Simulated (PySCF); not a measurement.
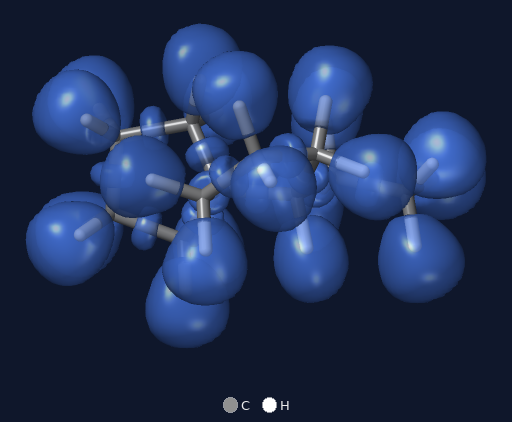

The picture shows: C11H20 (SMILES CC[C@H]1CCCC12CCCC2). Isosurface of the electron localisation function at 0.8 (blue), seen from one side. Only the valence region is drawn (cores and ρ < 0.01 e/Å³ removed).

Geometry: PBE0-D3(BJ)/def2-SVP.

Theory: PBE0/pcSseg-1, SCF density, gas phase, non-relativistic (PySCF 2.14.0).

The calculation's input:

```
{"job": {"kind": "nmr", "xc": "PBE0", "basis": "pcSseg-1"}, "charge": 0, "multiplicity": 1}
C      3.331974     0.248380     1.412351
C      1.844739    -0.049738     1.291018
C      1.300636     0.141288    -0.117753
C      1.852430    -0.850705    -1.153372
C      0.807492    -0.904998    -2.287057
C     -0.350358    -0.010429    -1.822604
C     -0.227738     0.046768    -0.290853
C     -0.889684    -1.181292     0.357279
C     -2.392079    -0.859015     0.366845
C     -2.488989     0.684457     0.316254
C     -1.039600     1.184022     0.331032
H      3.932347    -0.420373     0.775834
H      3.685398     0.123296     2.447362
H      3.557115     1.282953     1.106321
H      1.653381    -1.085994     1.619324
H      1.287148     0.598928     1.988799
H      1.576086     1.163366    -0.444217
H      1.965913    -1.841724    -0.682236
H      2.851589    -0.562650    -1.513268
H      0.465643    -1.938545    -2.450591
H      1.217359    -0.562993    -3.249115
H     -0.225929     1.010491    -2.221669
H     -1.333049    -0.368132    -2.166707
H     -0.655841    -2.125737    -0.158820
H     -0.525476    -1.284668     1.391753
H     -2.887606    -1.280373     1.254476
H     -2.895183    -1.306491    -0.504090
H     -3.078153     1.097542     1.148724
H     -2.992744     1.006667    -0.608224
H     -0.703683     1.341072     1.370271
H     -0.901591     2.139178    -0.200390
```

Launched as:

```sh
OMP_NUM_THREADS=2 python probes_run.py task.json out
```

Question: Where are the electrons localised?

Answer: The surface consists of twelve regions between bonded C–C atoms (shared pairs) and 20 regions around hydrogen nuclei. Profiles from the grid: C–C (1.52 Å): the ELF peaks at about 0.95 between the atoms: a covalent bond. C–H (1.10 Å): the ELF climbs to about 1 towards the hydrogen, as it does in any bond to H: a covalent bond by its length.

Cost: the PBE0/pcSseg-1 NMR shielding run behind this (31 atoms in its input) took 41 s of wall time on 2 threads of Intel Xeon 6975P-C, with a peak memory of 2.5 GiB. The host was shared with other jobs, which can slow a run.
